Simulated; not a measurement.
## Molecular dynamics of TiNH$_{3}$ClOF (part 1 of 3)

TiNH$_{3}$ClOF, computed with RKS PBE-D4/def2-SVP.

It belongs to a series of runs on one base structure; here: dynamics from the last frame of an earlier run. Figures and captions count atoms from 1; the log counts them from 0 in places.

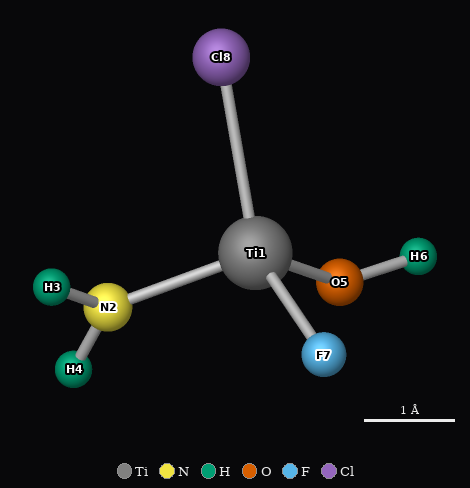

Fig. 1: The input geometry (ball-and-stick view, seen at a tilt; atoms are numbered from 1 in the order of the input). Sticks mark near contacts. Bond lengths as drawn: Cl–Ti 2.25 Å, F–Ti 1.77 Å, H–N 0.97 to 1.08 Å, H–O 1.09 Å, N–Ti 1.80 Å and O–Ti 1.72 Å.

Key numbers

| quantity | value |
| --- | --- |
| outcome | finished |
| mean temperature over the second half | 701 K |
| trajectory | 100 steps, 50 fs |
| ensemble | nvt_langevin |
| temperature in the input | 700.0 K |
| time step | 0.5 fs |
| potential energy (last step) | −41917.7467 eV |
| mean-field energy (last step) | −41917.5513 eV |
| largest force (length of the vector) (last step) | 2.978 eV/Å |
| hardware | 2 threads of Intel Xeon (Granite Rapids), 32 GiB of memory available, shared host |
| wall time | 2 min (CPU time 3.8 min) |
| peak memory | 0.17 GiB |

Notes

So short a trajectory is not equilibrated. The logged temperature at the start can lie below the typed one, since it is counted over all degrees of freedom.

The input
```yaml
crystal:
  periodic: [false, false, false]
  atoms:
    - { symbol: Ti, position_ang: [-0.031954, -0.141874, 0.060579] }
    - { symbol: "N", position_ang: [0.010762, -0.164579, 1.862912] }
    - { symbol: H, position_ang: [-1.012105, -0.172569, 2.199715] }
    - { symbol: H, position_ang: [0.609136, 0.133347, 2.561259] }
    - { symbol: O, position_ang: [1.61309, -0.19134, -0.422735] }
    - { symbol: H, position_ang: [2.305147, -0.468146, -1.217456] }
    - { symbol: F, position_ang: [-0.418555, 1.497039, -0.476386] }
    - { symbol: Cl, position_ang: [-1.177514, -2.021498, -0.402627] }
basis:
  gaussian: { orbitals: def2-SVP }
hamiltonian:
  xc: pbe
  dispersion: d4
md:
  timestep: 0.5
  n_steps: 100
  ensemble: nvt_langevin
  temperature: 700.0
  initial_velocities: maxwell_boltzmann
  seed: 536263
  friction: 0.01
```

Launch command:
```bash
dft run input.yaml --threads 2 --pin off --max-ram 3072MiB --backend cpu --events-out ev --progress --plain --runs-dir out
```

What the program printed
```
Engine: dft, x86_64-unknown-linux-gnu
Functional definition: PBE
  parameter kappa = 0.804
  parameter beta = 0.06672455060314922
  exchange = pbe_x(kappa = kappa, mu = beta*pi^2/3)
  correlation = pbe_c(beta = beta)
1212 factors; their error is unknown
mean field evaluation 1: about -41901.5735 eV, gradient 9.2e1 eV
mean field evaluation 2: about -41564.3732 eV, gradient 4.1e2 eV
mean field evaluation 4: about -41906.0662 eV, gradient 7.7e1 eV
mean field evaluation 8: about -41917.3605 eV, gradient 7.1e-1 eV
mean field evaluation 16: about -41917.3156 eV, gradient 5.1e-3 eV
mean field -41917.31558163 eV, -1540.4329350478 hartree, gradient 6.1e-5 eV, S^2 0.000000; 0 other end points of the search recorded, 0 dependent functions left out
the calculation of the forces begins
reference -41917.31568566 eV, -1540.4329388711 hartree; 33, 33 occupied and 73, 73 virtual orbitals, 1212 factors
md step     0: t =     0.00 fs  T =   612.5 K  F+E_penalty+E_count = -41917.50504138 eV  E_kin = 0.633374 eV  (31 SCF iters)
these checks for a lower state are left out or cut short: starts, cluster_reference, orbital_swaps, neighbouring_geometries, increment
1212 factors; their error is unknown
mean field -41917.33234241 eV, -1540.4335509954 hartree, gradient 2.6e-5 eV, S^2 0.000000; 0 other end points of the search recorded, 0 dependent functions left out
the calculation of the forces begins
reference -41917.33244627 eV, -1540.4335548119 hartree; 33, 33 occupied and 73, 73 virtual orbitals, 1212 factors
md step     1: t =     0.50 fs  T =   626.3 K  F+E_penalty+E_count = -41917.52157028 eV  E_kin = 0.647641 eV  (33 SCF iters, 3 dispersion substeps)
[... from here on the SCF iterations and repeated set-up lines of each step are left out, up to the last step ...]
md step     2: t =     1.00 fs  T =   648.3 K  F+E_penalty+E_count = -41917.54117172 eV  E_kin = 0.670420 eV  (33 SCF iters, 3 dispersion substeps)
md step     3: t =     1.50 fs  T =   632.8 K  F+E_penalty+E_count = -41917.55086093 eV  E_kin = 0.654416 eV  (33 SCF iters, 3 dispersion substeps)
md step     4: t =     2.00 fs  T =   643.9 K  F+E_penalty+E_count = -41917.56012587 eV  E_kin = 0.665810 eV  (33 SCF iters, 3 dispersion substeps)
md step     5: t =     2.50 fs  T =   680.8 K  F+E_penalty+E_count = -41917.58116132 eV  E_kin = 0.704051 eV  (33 SCF iters, 3 dispersion substeps)
md step     6: t =     3.00 fs  T =   712.4 K  F+E_penalty+E_count = -41917.61472460 eV  E_kin = 0.736686 eV  (32 SCF iters, 3 dispersion substeps)
md step     7: t =     3.50 fs  T =   752.3 K  F+E_penalty+E_count = -41917.63789202 eV  E_kin = 0.777976 eV  (32 SCF iters, 3 dispersion substeps)
md step     8: t =     4.00 fs  T =   763.4 K  F+E_penalty+E_count = -41917.62348950 eV  E_kin = 0.789455 eV  (33 SCF iters, 3 dispersion substeps)
md step     9: t =     4.50 fs  T =   688.9 K  F+E_penalty+E_count = -41917.55995176 eV  E_kin = 0.712395 eV  (33 SCF iters, 3 dispersion substeps)
md step    10: t =     5.00 fs  T =   633.1 K  F+E_penalty+E_count = -41917.49033031 eV  E_kin = 0.654681 eV  (33 SCF iters, 3 dispersion substeps)
md step    11: t =     5.50 fs  T =   610.3 K  F+E_penalty+E_count = -41917.49160005 eV  E_kin = 0.631076 eV  (32 SCF iters, 3 dispersion substeps)
md step    12: t =     6.00 fs  T =   656.1 K  F+E_penalty+E_count = -41917.59443724 eV  E_kin = 0.678493 eV  (33 SCF iters, 3 dispersion substeps)
md step    13: t =     6.50 fs  T =   800.6 K  F+E_penalty+E_count = -41917.73502905 eV  E_kin = 0.827913 eV  (32 SCF iters, 3 dispersion substeps)
md step    14: t =     7.00 fs  T =   822.0 K  F+E_penalty+E_count = -41917.80391009 eV  E_kin = 0.850012 eV  (33 SCF iters, 3 dispersion substeps)
md step    15: t =     7.50 fs  T =   779.6 K  F+E_penalty+E_count = -41917.76062691 eV  E_kin = 0.806140 eV  (33 SCF iters, 3 dispersion substeps)
md step    16: t =     8.00 fs  T =   642.7 K  F+E_penalty+E_count = -41917.64384369 eV  E_kin = 0.664562 eV  (33 SCF iters, 3 dispersion substeps)
md step    17: t =     8.50 fs  T =   540.1 K  F+E_penalty+E_count = -41917.52265824 eV  E_kin = 0.558547 eV  (32 SCF iters, 3 dispersion substeps)
md step    18: t =     9.00 fs  T =   456.0 K  F+E_penalty+E_count = -41917.45388180 eV  E_kin = 0.471493 eV  (32 SCF iters, 3 dispersion substeps)
md step    19: t =     9.50 fs  T =   454.4 K  F+E_penalty+E_count = -41917.45925846 eV  E_kin = 0.469929 eV  (32 SCF iters, 3 dispersion substeps)
md step    20: t =    10.00 fs  T =   515.3 K  F+E_penalty+E_count = -41917.51362037 eV  E_kin = 0.532813 eV  (33 SCF iters, 3 dispersion substeps)
md step    21: t =    10.50 fs  T =   597.1 K  F+E_penalty+E_count = -41917.58409749 eV  E_kin = 0.617432 eV  (33 SCF iters, 3 dispersion substeps)
md step    22: t =    11.00 fs  T =   658.2 K  F+E_penalty+E_count = -41917.64496055 eV  E_kin = 0.680625 eV  (33 SCF iters, 3 dispersion substeps)
md step    23: t =    11.50 fs  T =   716.6 K  F+E_penalty+E_count = -41917.68713085 eV  E_kin = 0.741055 eV  (33 SCF iters, 3 dispersion substeps)
md step    24: t =    12.00 fs  T =   723.5 K  F+E_penalty+E_count = -41917.70653892 eV  E_kin = 0.748112 eV  (33 SCF iters, 3 dispersion substeps)
md step    25: t =    12.50 fs  T =   699.8 K  F+E_penalty+E_count = -41917.70405230 eV  E_kin = 0.723669 eV  (33 SCF iters, 3 dispersion substeps)
md step    26: t =    13.00 fs  T =   726.3 K  F+E_penalty+E_count = -41917.67744756 eV  E_kin = 0.751049 eV  (33 SCF iters, 3 dispersion substeps)
md step    27: t =    13.50 fs  T =   713.6 K  F+E_penalty+E_count = -41917.62266601 eV  E_kin = 0.737919 eV  (34 SCF iters, 3 dispersion substeps)
md step    28: t =    14.00 fs  T =   612.2 K  F+E_penalty+E_count = -41917.57089726 eV  E_kin = 0.633028 eV  (34 SCF iters, 3 dispersion substeps)
md step    29: t =    14.50 fs  T =   616.5 K  F+E_penalty+E_count = -41917.56679871 eV  E_kin = 0.637493 eV  (33 SCF iters, 3 dispersion substeps)
md step    30: t =    15.00 fs  T =   701.0 K  F+E_penalty+E_count = -41917.63160404 eV  E_kin = 0.724907 eV  (33 SCF iters, 3 dispersion substeps)
md step    31: t =    15.50 fs  T =   887.2 K  F+E_penalty+E_count = -41917.74651931 eV  E_kin = 0.917468 eV  (33 SCF iters, 3 dispersion substeps)
md step    32: t =    16.00 fs  T =  1003.3 K  F+E_penalty+E_count = -41917.83592471 eV  E_kin = 1.037447 eV  (33 SCF iters, 3 dispersion substeps)
md step    33: t =    16.50 fs  T =  1041.6 K  F+E_penalty+E_count = -41917.84457139 eV  E_kin = 1.077093 eV  (33 SCF iters, 3 dispersion substeps)
md step    34: t =    17.00 fs  T =   997.2 K  F+E_penalty+E_count = -41917.76558974 eV  E_kin = 1.031183 eV  (33 SCF iters, 3 dispersion substeps)
md step    35: t =    17.50 fs  T =   870.8 K  F+E_penalty+E_count = -41917.64251624 eV  E_kin = 0.900449 eV  (33 SCF iters, 3 dispersion substeps)
md step    36: t =    18.00 fs  T =   796.7 K  F+E_penalty+E_count = -41917.53946335 eV  E_kin = 0.823869 eV  (33 SCF iters, 3 dispersion substeps)
md step    37: t =    18.50 fs  T =   763.4 K  F+E_penalty+E_count = -41917.49967047 eV  E_kin = 0.789384 eV  (33 SCF iters, 3 dispersion substeps)
md step    38: t =    19.00 fs  T =   739.4 K  F+E_penalty+E_count = -41917.52468228 eV  E_kin = 0.764563 eV  (33 SCF iters, 3 dispersion substeps)
md step    39: t =    19.50 fs  T =   756.5 K  F+E_penalty+E_count = -41917.58573772 eV  E_kin = 0.782272 eV  (32 SCF iters, 3 dispersion substeps)
md step    40: t =    20.00 fs  T =   843.5 K  F+E_penalty+E_count = -41917.65785537 eV  E_kin = 0.872246 eV  (33 SCF iters, 3 dispersion substeps)
md step    41: t =    20.50 fs  T =   901.6 K  F+E_penalty+E_count = -41917.72226829 eV  E_kin = 0.932363 eV  (33 SCF iters, 3 dispersion substeps)
md step    42: t =    21.00 fs  T =   953.2 K  F+E_penalty+E_count = -41917.76122362 eV  E_kin = 0.985656 eV  (32 SCF iters, 3 dispersion substeps)
md step    43: t =    21.50 fs  T =   975.1 K  F+E_penalty+E_count = -41917.76164514 eV  E_kin = 1.008281 eV  (33 SCF iters, 3 dispersion substeps)
md step    44: t =    22.00 fs  T =   938.2 K  F+E_penalty+E_count = -41917.71936426 eV  E_kin = 0.970138 eV  (33 SCF iters, 3 dispersion substeps)
md step    45: t =    22.50 fs  T =   849.7 K  F+E_penalty+E_count = -41917.64517797 eV  E_kin = 0.878643 eV  (33 SCF iters, 3 dispersion substeps)
md step    46: t =    23.00 fs  T =   802.4 K  F+E_penalty+E_count = -41917.57484263 eV  E_kin = 0.829790 eV  (32 SCF iters, 3 dispersion substeps)
md step    47: t =    23.50 fs  T =   774.9 K  F+E_penalty+E_count = -41917.54611404 eV  E_kin = 0.801292 eV  (33 SCF iters, 3 dispersion substeps)
md step    48: t =    24.00 fs  T =   818.5 K  F+E_penalty+E_count = -41917.58982884 eV  E_kin = 0.846428 eV  (33 SCF iters, 3 dispersion substeps)
md step    49: t =    24.50 fs  T =   960.0 K  F+E_penalty+E_count = -41917.69878237 eV  E_kin = 0.992718 eV  (33 SCF iters, 3 dispersion substeps)
md step    50: t =    25.00 fs  T =  1014.2 K  F+E_penalty+E_count = -41917.81196696 eV  E_kin = 1.048730 eV  (33 SCF iters, 3 dispersion substeps)
md step    51: t =    25.50 fs  T =  1029.0 K  F+E_penalty+E_count = -41917.86073968 eV  E_kin = 1.064081 eV  (32 SCF iters, 3 dispersion substeps)
md step    52: t =    26.00 fs  T =  1027.7 K  F+E_penalty+E_count = -41917.83118078 eV  E_kin = 1.062722 eV  (32 SCF iters, 3 dispersion substeps)
md step    53: t =    26.50 fs  T =   955.2 K  F+E_penalty+E_count = -41917.74056443 eV  E_kin = 0.987793 eV  (32 SCF iters, 3 dispersion substeps)
md step    54: t =    27.00 fs  T =   816.9 K  F+E_penalty+E_count = -41917.62578560 eV  E_kin = 0.844761 eV  (32 SCF iters, 3 dispersion substeps)
md step    55: t =    27.50 fs  T =   674.1 K  F+E_penalty+E_count = -41917.53237593 eV  E_kin = 0.697050 eV  (32 SCF iters, 3 dispersion substeps)
md step    56: t =    28.00 fs  T =   684.1 K  F+E_penalty+E_count = -41917.49634553 eV  E_kin = 0.707460 eV  (32 SCF iters, 3 dispersion substeps)
md step    57: t =    28.50 fs  T =   717.1 K  F+E_penalty+E_count = -41917.52369638 eV  E_kin = 0.741534 eV  (32 SCF iters, 3 dispersion substeps)
md step    58: t =    29.00 fs  T =   777.1 K  F+E_penalty+E_count = -41917.60103660 eV  E_kin = 0.803620 eV  (32 SCF iters, 3 dispersion substeps)
md step    59: t =    29.50 fs  T =   885.7 K  F+E_penalty+E_count = -41917.69593148 eV  E_kin = 0.915842 eV  (32 SCF iters, 3 dispersion substeps)
md step    60: t =    30.00 fs  T =   910.3 K  F+E_penalty+E_count = -41917.76651593 eV  E_kin = 0.941358 eV  (33 SCF iters, 3 dispersion substeps)
md step    61: t =    30.50 fs  T =   932.2 K  F+E_penalty+E_count = -41917.78353542 eV  E_kin = 0.964010 eV  (33 SCF iters, 3 dispersion substeps)
md step    62: t =    31.00 fs  T =   934.0 K  F+E_penalty+E_count = -41917.73246653 eV  E_kin = 0.965811 eV  (33 SCF iters, 3 dispersion substeps)
md step    63: t =    31.50 fs  T =   791.6 K  F+E_penalty+E_count = -41917.62567524 eV  E_kin = 0.818588 eV  (33 SCF iters, 3 dispersion substeps)
md step    64: t =    32.00 fs  T =   665.4 K  F+E_penalty+E_count = -41917.51212298 eV  E_kin = 0.688113 eV  (33 SCF iters, 3 dispersion substeps)
md step    65: t =    32.50 fs  T =   606.6 K  F+E_penalty+E_count = -41917.46179135 eV  E_kin = 0.627321 eV  (33 SCF iters, 3 dispersion substeps)
md step    66: t =    33.00 fs  T =   668.7 K  F+E_penalty+E_count = -41917.50936408 eV  E_kin = 0.691525 eV  (33 SCF iters, 3 dispersion substeps)
md step    67: t =    33.50 fs  T =   780.7 K  F+E_penalty+E_count = -41917.61540713 eV  E_kin = 0.807333 eV  (33 SCF iters, 3 dispersion substeps)
md step    68: t =    34.00 fs  T =   828.2 K  F+E_penalty+E_count = -41917.71174191 eV  E_kin = 0.856428 eV  (33 SCF iters, 3 dispersion substeps)
md step    69: t =    34.50 fs  T =   826.3 K  F+E_penalty+E_count = -41917.76113511 eV  E_kin = 0.854452 eV  (33 SCF iters, 3 dispersion substeps)
md step    70: t =    35.00 fs  T =   863.1 K  F+E_penalty+E_count = -41917.74988034 eV  E_kin = 0.892525 eV  (33 SCF iters, 3 dispersion substeps)
md step    71: t =    35.50 fs  T =   762.1 K  F+E_penalty+E_count = -41917.67981489 eV  E_kin = 0.788028 eV  (33 SCF iters, 3 dispersion substeps)
md step    72: t =    36.00 fs  T =   712.8 K  F+E_penalty+E_count = -41917.57886656 eV  E_kin = 0.737133 eV  (32 SCF iters, 3 dispersion substeps)
md step    73: t =    36.50 fs  T =   672.0 K  F+E_penalty+E_count = -41917.47875704 eV  E_kin = 0.694882 eV  (33 SCF iters, 3 dispersion substeps)
md step    74: t =    37.00 fs  T =   609.1 K  F+E_penalty+E_count = -41917.41668078 eV  E_kin = 0.629885 eV  (33 SCF iters, 3 dispersion substeps)
md step    75: t =    37.50 fs  T =   577.7 K  F+E_penalty+E_count = -41917.41900990 eV  E_kin = 0.597401 eV  (31 SCF iters, 3 dispersion substeps)
md step    76: t =    38.00 fs  T =   624.8 K  F+E_penalty+E_count = -41917.48511972 eV  E_kin = 0.646097 eV  (32 SCF iters, 3 dispersion substeps)
md step    77: t =    38.50 fs  T =   668.5 K  F+E_penalty+E_count = -41917.58366582 eV  E_kin = 0.691241 eV  (32 SCF iters, 3 dispersion substeps)
md step    78: t =    39.00 fs  T =   705.3 K  F+E_penalty+E_count = -41917.67041544 eV  E_kin = 0.729368 eV  (32 SCF iters, 3 dispersion substeps)
md step    79: t =    39.50 fs  T =   743.4 K  F+E_penalty+E_count = -41917.71521947 eV  E_kin = 0.768715 eV  (32 SCF iters, 3 dispersion substeps)
md step    80: t =    40.00 fs  T =   711.3 K  F+E_penalty+E_count = -41917.70273254 eV  E_kin = 0.735543 eV  (33 SCF iters, 3 dispersion substeps)
md step    81: t =    40.50 fs  T =   644.7 K  F+E_penalty+E_count = -41917.63824906 eV  E_kin = 0.666637 eV  (33 SCF iters, 3 dispersion substeps)
md step    82: t =    41.00 fs  T =   569.9 K  F+E_penalty+E_count = -41917.54604515 eV  E_kin = 0.589293 eV  (33 SCF iters, 3 dispersion substeps)
md step    83: t =    41.50 fs  T =   478.1 K  F+E_penalty+E_count = -41917.47188353 eV  E_kin = 0.494420 eV  (33 SCF iters, 3 dispersion substeps)
md step    84: t =    42.00 fs  T =   474.5 K  F+E_penalty+E_count = -41917.45365162 eV  E_kin = 0.490708 eV  (34 SCF iters, 3 dispersion substeps)
md step    85: t =    42.50 fs  T =   463.8 K  F+E_penalty+E_count = -41917.48766179 eV  E_kin = 0.479576 eV  (34 SCF iters, 3 dispersion substeps)
md step    86: t =    43.00 fs  T =   516.6 K  F+E_penalty+E_count = -41917.55179714 eV  E_kin = 0.534245 eV  (34 SCF iters, 3 dispersion substeps)
md step    87: t =    43.50 fs  T =   544.7 K  F+E_penalty+E_count = -41917.61558822 eV  E_kin = 0.563255 eV  (33 SCF iters, 3 dispersion substeps)
md step    88: t =    44.00 fs  T =   628.9 K  F+E_penalty+E_count = -41917.65361279 eV  E_kin = 0.650363 eV  (33 SCF iters, 3 dispersion substeps)
md step    89: t =    44.50 fs  T =   613.9 K  F+E_penalty+E_count = -41917.65777779 eV  E_kin = 0.634810 eV  (33 SCF iters, 3 dispersion substeps)
md step    90: t =    45.00 fs  T =   601.5 K  F+E_penalty+E_count = -41917.63717259 eV  E_kin = 0.621984 eV  (33 SCF iters, 3 dispersion substeps)
md step    91: t =    45.50 fs  T =   579.0 K  F+E_penalty+E_count = -41917.60459216 eV  E_kin = 0.598716 eV  (32 SCF iters, 3 dispersion substeps)
md step    92: t =    46.00 fs  T =   573.3 K  F+E_penalty+E_count = -41917.56373176 eV  E_kin = 0.592837 eV  (33 SCF iters, 3 dispersion substeps)
md step    93: t =    46.50 fs  T =   515.3 K  F+E_penalty+E_count = -41917.52368090 eV  E_kin = 0.532849 eV  (33 SCF iters, 3 dispersion substeps)
md step    94: t =    47.00 fs  T =   484.4 K  F+E_penalty+E_count = -41917.51027668 eV  E_kin = 0.500952 eV  (33 SCF iters, 3 dispersion substeps)
md step    95: t =    47.50 fs  T =   535.8 K  F+E_penalty+E_count = -41917.54268943 eV  E_kin = 0.554042 eV  (32 SCF iters, 3 dispersion substeps)
md step    96: t =    48.00 fs  T =   555.5 K  F+E_penalty+E_count = -41917.61810446 eV  E_kin = 0.574444 eV  (32 SCF iters, 3 dispersion substeps)
md step    97: t =    48.50 fs  T =   606.9 K  F+E_penalty+E_count = -41917.70932739 eV  E_kin = 0.627614 eV  (33 SCF iters, 3 dispersion substeps)
md step    98: t =    49.00 fs  T =   708.7 K  F+E_penalty+E_count = -41917.77596783 eV  E_kin = 0.732837 eV  (33 SCF iters, 3 dispersion substeps)
md step    99: t =    49.50 fs  T =   747.4 K  F+E_penalty+E_count = -41917.78719936 eV  E_kin = 0.772836 eV  (31 SCF iters, 3 dispersion substeps)
these checks for a lower state are left out or cut short: starts, cluster_reference, orbital_swaps, neighbouring_geometries, increment
1212 factors; their error is unknown
mean field -41917.55115942 eV, -1540.4415923722 hartree, gradient 1.6e-5 eV, S^2 0.000000; 0 other end points of the search recorded, 0 dependent functions left out
the calculation of the forces begins
reference -41917.55126419 eV, -1540.4415962221 hartree; 33, 33 occupied and 73, 73 virtual orbitals, 1212 factors
1212 factors; their error is unknown
mean field evaluation 832: about -41917.5512 eV, gradient 1.7e-5 eV
mean field -41917.55115942 eV, -1540.4415923722 hartree, gradient 1.7e-5 eV, S^2 0.000000; 1 other end points of the search recorded, 0 dependent functions left out
the calculation of the forces begins
reference -41917.55126419 eV, -1540.4415962221 hartree; 33, 33 occupied and 73, 73 virtual orbitals, 1212 factors
md step   100: t =    50.00 fs  T =   752.1 K  F+E_penalty+E_count = -41917.74661077 eV  E_kin = 0.777693 eV  (31 SCF iters, 3 dispersion substeps)
```
